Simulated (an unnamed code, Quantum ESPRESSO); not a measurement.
# Tuning the work function of Rh(100), part 7 of 9

Which overlayers raise and which lower the work function of Rh(100), and does electronegativity predict it?

Quantum ESPRESSO 7.5; plane-wave DFT, PBEsol, GBRV ultrasoft pseudopotentials; geometry by the unnamed code with PAW datasets.

So far. Step 11 (Ground state, Au overlayer): The covered face stands at 5.39 eV against 5.25 eV when clean. Step 11 (Ground state, Au overlayer): Inside the slab this potential holds the local part of the pseudopotentials, which can be repulsive at the nuclei; only its value in the vacuum has a meaning of its own.

### 12. Projections on atomic orbitals, Au overlayer

The input, Au.pdos.in:

```
&projwfc
  prefix = 'Au.esm'
  outdir = './out'
  filpdos = 'Au.pdos'
  Emin = -13.306
  Emax = -1.306
  DeltaE = 0.1
  ngauss = 0
  degauss = 0.01
/
```

Launch:

```sh
> OMP_NUM_THREADS=1 mpirun -n 4 projwfc.x -in Au.pdos.in > Au.pdos.out
```

Numbers of over 12 decimals in the logs are rounded to 6 here.

Output:

```text
[banner, memory and clock lines left out]
Program PROJWFC v.7.5 starts

          URL

     ./out/Au.esm.save/

     IMPORTANT: XC functional enforced from input :
     Exchange-correlation= PBESOL
                           (   1   4  10   8   0   0   0)
     Any further DFT definition will be discarded
     Please, verify this is what you really want

     Check: negative core charge=   -0.000003

     negative rho (up, down):  2.857E-01 0.000E+00

     Gaussian broadening (read from input): ngauss,degauss=   0    0.010000

     Calling projwave ....
     one sub-group per band group will be used

     linear algebra parallelized on   4 procs

  Problem Sizes
  natomwfc =           69
  nx       =           35
  nbnd     =           52
  nkstot   =           21
  npwx     =         1391
  nkb      =          140

     Atomic states used for projection
     (read from pseudopotential files):

     state #   1: atom   1 (Rh ), wfc  1 (l=1 m= 1)
     state #   2: atom   1 (Rh ), wfc  1 (l=1 m= 2)
     state #   3: atom   1 (Rh ), wfc  1 (l=1 m= 3)
     state #   4: atom   1 (Rh ), wfc  2 (l=2 m= 1)
     state #   5: atom   1 (Rh ), wfc  2 (l=2 m= 2)
     state #   6: atom   1 (Rh ), wfc  2 (l=2 m= 3)
     state #   7: atom   1 (Rh ), wfc  2 (l=2 m= 4)
     state #   8: atom   1 (Rh ), wfc  2 (l=2 m= 5)
     state #   9: atom   1 (Rh ), wfc  3 (l=0 m= 1)
     state #  10: atom   1 (Rh ), wfc  4 (l=1 m= 1)
     state #  11: atom   1 (Rh ), wfc  4 (l=1 m= 2)
     state #  12: atom   1 (Rh ), wfc  4 (l=1 m= 3)
     state #  13: atom   2 (Rh ), wfc  1 (l=1 m= 1)
     state #  14: atom   2 (Rh ), wfc  1 (l=1 m= 2)
     state #  15: atom   2 (Rh ), wfc  1 (l=1 m= 3)
     state #  16: atom   2 (Rh ), wfc  2 (l=2 m= 1)
     state #  17: atom   2 (Rh ), wfc  2 (l=2 m= 2)
     state #  18: atom   2 (Rh ), wfc  2 (l=2 m= 3)
     state #  19: atom   2 (Rh ), wfc  2 (l=2 m= 4)
     state #  20: atom   2 (Rh ), wfc  2 (l=2 m= 5)
     state #  21: atom   2 (Rh ), wfc  3 (l=0 m= 1)
     state #  22: atom   2 (Rh ), wfc  4 (l=1 m= 1)
     state #  23: atom   2 (Rh ), wfc  4 (l=1 m= 2)
     state #  24: atom   2 (Rh ), wfc  4 (l=1 m= 3)
     state #  25: atom   3 (Rh ), wfc  1 (l=1 m= 1)
     state #  26: atom   3 (Rh ), wfc  1 (l=1 m= 2)
     state #  27: atom   3 (Rh ), wfc  1 (l=1 m= 3)
     state #  28: atom   3 (Rh ), wfc  2 (l=2 m= 1)
     state #  29: atom   3 (Rh ), wfc  2 (l=2 m= 2)
     state #  30: atom   3 (Rh ), wfc  2 (l=2 m= 3)
     state #  31: atom   3 (Rh ), wfc  2 (l=2 m= 4)
     state #  32: atom   3 (Rh ), wfc  2 (l=2 m= 5)
     state #  33: atom   3 (Rh ), wfc  3 (l=0 m= 1)
     state #  34: atom   3 (Rh ), wfc  4 (l=1 m= 1)
     state #  35: atom   3 (Rh ), wfc  4 (l=1 m= 2)
     state #  36: atom   3 (Rh ), wfc  4 (l=1 m= 3)
     state #  37: atom   4 (Rh ), wfc  1 (l=1 m= 1)
     state #  38: atom   4 (Rh ), wfc  1 (l=1 m= 2)
     state #  39: atom   4 (Rh ), wfc  1 (l=1 m= 3)
     state #  40: atom   4 (Rh ), wfc  2 (l=2 m= 1)
     state #  41: atom   4 (Rh ), wfc  2 (l=2 m= 2)
     state #  42: atom   4 (Rh ), wfc  2 (l=2 m= 3)
     state #  43: atom   4 (Rh ), wfc  2 (l=2 m= 4)
     state #  44: atom   4 (Rh ), wfc  2 (l=2 m= 5)
     state #  45: atom   4 (Rh ), wfc  3 (l=0 m= 1)
     state #  46: atom   4 (Rh ), wfc  4 (l=1 m= 1)
     state #  47: atom   4 (Rh ), wfc  4 (l=1 m= 2)
     state #  48: atom   4 (Rh ), wfc  4 (l=1 m= 3)
     state #  49: atom   5 (Rh ), wfc  1 (l=1 m= 1)
     state #  50: atom   5 (Rh ), wfc  1 (l=1 m= 2)
     state #  51: atom   5 (Rh ), wfc  1 (l=1 m= 3)
     state #  52: atom   5 (Rh ), wfc  2 (l=2 m= 1)
     state #  53: atom   5 (Rh ), wfc  2 (l=2 m= 2)
     state #  54: atom   5 (Rh ), wfc  2 (l=2 m= 3)
     state #  55: atom   5 (Rh ), wfc  2 (l=2 m= 4)
     state #  56: atom   5 (Rh ), wfc  2 (l=2 m= 5)
     state #  57: atom   5 (Rh ), wfc  3 (l=0 m= 1)
     state #  58: atom   5 (Rh ), wfc  4 (l=1 m= 1)
     state #  59: atom   5 (Rh ), wfc  4 (l=1 m= 2)
     state #  60: atom   5 (Rh ), wfc  4 (l=1 m= 3)
     state #  61: atom   6 (Au ), wfc  1 (l=2 m= 1)
     state #  62: atom   6 (Au ), wfc  1 (l=2 m= 2)
     state #  63: atom   6 (Au ), wfc  1 (l=2 m= 3)
     state #  64: atom   6 (Au ), wfc  1 (l=2 m= 4)
     state #  65: atom   6 (Au ), wfc  1 (l=2 m= 5)
     state #  66: atom   6 (Au ), wfc  2 (l=0 m= 1)
     state #  67: atom   6 (Au ), wfc  3 (l=1 m= 1)
     state #  68: atom   6 (Au ), wfc  3 (l=1 m= 2)
     state #  69: atom   6 (Au ), wfc  3 (l=1 m= 3)

[... projections of each state ...]
Lowdin Charges:

     Atom #   1: total charge =  14.9587, s =  0.3398,
     Atom #   1: total charge =  14.9587, p =  6.7393, pz=  2.1752, px=  2.2821, py=  2.2821,
     Atom #   1: total charge =  14.9587, d =  7.8796, dz2=  1.6761, dxz=  1.5690, dyz=  1.5690, dx2-y2=  1.5080, dxy=  1.5576,
     Atom #   2: total charge =  15.0129, s =  0.2972,
     Atom #   2: total charge =  15.0129, p =  6.9677, pz=  2.3369, px=  2.3154, py=  2.3154,
     Atom #   2: total charge =  15.0129, d =  7.7479, dz2=  1.6616, dxz=  1.4720, dyz=  1.4720, dx2-y2=  1.5246, dxy=  1.6177,
     Atom #   3: total charge =  14.9886, s =  0.2907,
     Atom #   3: total charge =  14.9886, p =  6.9312, pz=  2.3146, px=  2.3083, py=  2.3083,
     Atom #   3: total charge =  14.9886, d =  7.7668, dz2=  1.6334, dxz=  1.4955, dyz=  1.4955, dx2-y2=  1.4785, dxy=  1.6637,
     Atom #   4: total charge =  14.9736, s =  0.2909,
     Atom #   4: total charge =  14.9736, p =  6.9360, pz=  2.3129, px=  2.3116, py=  2.3116,
     Atom #   4: total charge =  14.9736, d =  7.7467, dz2=  1.6620, dxz=  1.4792, dyz=  1.4792, dx2-y2=  1.5180, dxy=  1.6084,
     Atom #   5: total charge =  15.0722, s =  0.2809,
     Atom #   5: total charge =  15.0722, p =  6.9349, pz=  2.3373, px=  2.2988, py=  2.2988,
     Atom #   5: total charge =  15.0722, d =  7.8564, dz2=  1.6687, dxz=  1.5199, dyz=  1.5199, dx2-y2=  1.5068, dxy=  1.6411,
     Atom #   6: total charge =  10.9148, s =  0.5418,
     Atom #   6: total charge =  10.9148, p =  0.7856, pz=  0.1526, px=  0.3165, py=  0.3165,
     Atom #   6: total charge =  10.9148, d =  9.5875, dz2=  1.9431, dxz=  1.9194, dyz=  1.9194, dx2-y2=  1.8574, dxy=  1.9482,
     Spilling Parameter:   0.0009

Note: The following floating-point exceptions are signalling: IEEE_DIVIDE_BY_ZERO IEEE_UNDERFLOW_FLAG
Note: The following floating-point exceptions are signalling: IEEE_DIVIDE_BY_ZERO IEEE_UNDERFLOW_FLAG
Note: The following floating-point exceptions are signalling: IEEE_DIVIDE_BY_ZERO IEEE_UNDERFLOW_FLAG
Note: The following floating-point exceptions are signalling: IEEE_DIVIDE_BY_ZERO IEEE_UNDERFLOW_FLAG
```

Numbers from this step:

```
spilling of the projection : 9.00e-4
```

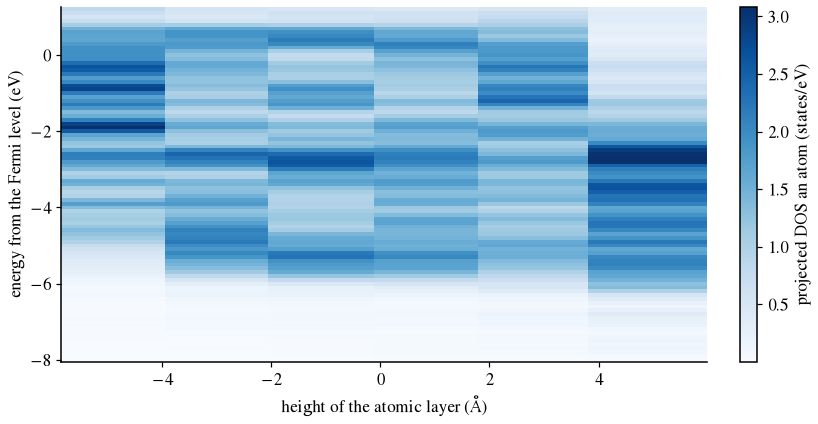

Projected DOS an atom over height of the atomic layer and energy from the Fermi level. Columns are the atomic layers from the bottom up.

The atomic orbitals miss 0.1 % of the occupied states; for empty states the projections can miss much more.

### 13. Geometry from the unnamed code, Pd overlayer

Level of this step: plane-wave DFT, PBE, unnamed-code PAW (unnamed code).

System of this step: Rh(100), 5 layers, one monolayer of Pd on hollow sites. The cell holds 6 atoms: 5 Rh and 1 Pd. Its edges and angles: a = 2.687 Å, b = 2.687 Å, c = 26.600 Å, α = 90.0°, β = 90.0°, γ = 90.0°. It derives from Rh. Vacuum lies along c.

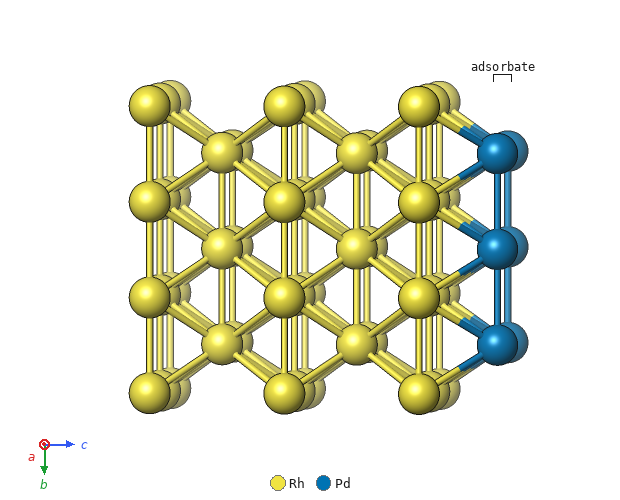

The cell of this step (rhodium yellow, palladium blue). 2×3×1 cells are drawn. Some periodic images of atoms are drawn too.

The input, input.yaml:

```yaml
crystal:
  lattice:
    - [2.6870057685, 0.0, 0.0]
    - [0.0, 2.6870057685, 0.0]
    - [0.0, 0.0, 26.6]
  atoms:
    - { symbol: Rh, position: [0.0, 0.0, 0.3120300752] }
    - { symbol: Rh, position: [0.5, 0.5, 0.3834586466] }
    - { symbol: Rh, position: [0.0, 0.0, 0.454887218] }
    - { symbol: Rh, position: [0.5, 0.5, 0.5263157895] }
    - { symbol: Rh, position: [0.0, 0.0, 0.5977443609] }
    - { symbol: Pd, position: [0.5, 0.5, 0.6755748058] }
kpoints:
  mp_grid: { grid: [10, 10, 1] }
hamiltonian:
  xc: pbe
scf:
  occupations: { method: fermi_dirac, width: 0.1 }
  convergence: { dr2_threshold: 1.0e-08 }
efield:
  axis: 3
  dipole_correction: true
  ramp_position: 0.97
  ramp_width: 0.04
relax:
  f_tol: 0.01
  constraints: [{ sites: [0, 1, 2] }]
output:
  write_potential: true
  write_density: true
  volumetric_format: npy
```

Launch:

```sh
> dft run input.yaml --threads 4 --pin off --max-ram 8192MiB --backend cpu --events-out ev --progress --plain --runs-dir out
```

Output:

```text
[...]
Crystal: 6 atoms, lattice volume = 192.052 Å³
Basis set: ecut = 420 eV, 3797 PW (Γ), exchange–correlation on 36×36×360 points (8 copies of the dense FFT grid, shifted against one another)
Bands: 62, of which v1, the nominal top of the filled ones, is band 52 counted from 1 (51 counted from 0)
Symmetry: 8 space group operations
[...]
F+E_penalty+E_count = -38985.59764193 eV   max|allowed force component| = 4.458e-3 eV/Å
  atoms:
    - { symbol: Rh, position: [0.0, 0.0, 0.312030] }
    - { symbol: Rh, position: [0.5, 0.5, 0.3834586466] }
    - { symbol: Rh, position: [0.0, 0.0, 0.454887218] }
    - { symbol: Rh, position: [0.5, 0.5, 0.528440] }
    - { symbol: Rh, position: [0, 0.0, 0.599371] }
    - { symbol: Pd, position: [0.5, 0.5, 0.673692] }
[key lines of the parts left out:]
SCF converged after 8 iterations
Free energy (F): -38985.597642 eV
Fermi energy:    6.713875 eV
Dipole field:    D = 0.003665 V/Å  (p = 0.003890 e·Å, saw-weighted, corrected)
Work function:   Φ+ = 4.9760 eV   Φ− = 5.0735 eV
```

Wall time 31 s (4 threads); peak memory 0.61 GiB.

Relaxation path:

| step | energy less that of the first step (eV) | largest force component (eV/Å) |
| --- | --- | --- |
| 1 | 0.0000 | 0.4995 |
| 2 | -0.0187 | 0.4373 |
| 3 | -0.0345 | 0.0481 |
| 4 | -0.0346 | 0.0045 |

The atoms that moved most (Å):

| atom | dx | dy | dz | length |
| --- | --- | --- | --- | --- |
| Rh4 | 0.000 | 0.000 | 0.056 | 0.056 |
| Pd6 | 0.000 | 0.000 | -0.050 | 0.050 |
| Rh5 | 0.000 | 0.000 | 0.043 | 0.043 |

Final coordinates:

```cif
data_structure
_symmetry_space_group_name_H-M 'P 1'
_symmetry_Int_Tables_number 1
_cell_length_a 2.6870
_cell_length_b 2.6870
_cell_length_c 26.6000
_cell_angle_alpha 90.000
_cell_angle_beta 90.000
_cell_angle_gamma 90.000
_cell_volume 192.05
loop_
_atom_site_label
_atom_site_type_symbol
_atom_site_fract_x
_atom_site_fract_y
_atom_site_fract_z
_atom_site_occupancy
Rh1 Rh 0.00000 0.00000 0.31203 1
Rh2 Rh 0.50000 0.50000 0.38346 1
Rh3 Rh 0.00000 0.00000 0.45489 1
Rh4 Rh 0.50000 0.50000 0.52844 1
Rh5 Rh 0.00000 0.00000 0.59937 1
Pd6 Pd 0.50000 0.50000 0.67369 1
```

The relaxation lowers the energy by 6 meV an atom. Held were the atoms numbered 1, 2 and 3; the forces quoted are those on the free ones.

Read from the output:

```
free energy                     : -38985.5976 eV
energy at zero smearing         : -38985.4394 eV
smearing term TS                : 0.3164 eV
Fermi energy                    : 6.714 eV
work function of the upper face : 4.976 eV
work function of the lower face : 5.073 eV
dipole along the normal         : 0.003890 e·Å
```

(Continued in part 8 of 9.)

[Logs are printed without paths, hosts, clocks, repeated set-up lines and the standing remarks that a program may print on its own settings, such as how far it seeks lower states.]

[Hosts, paths, dates, database ids (printed as entryN), source tags and the programs' standing remarks are cut or masked in the printed files.]

[Maps of the electrostatic potential energy from the unnamed code leave out the sawtooth potential of an applied field or a dipole correction, so their vacuum need not be flat; planar profiles and work functions include it.]
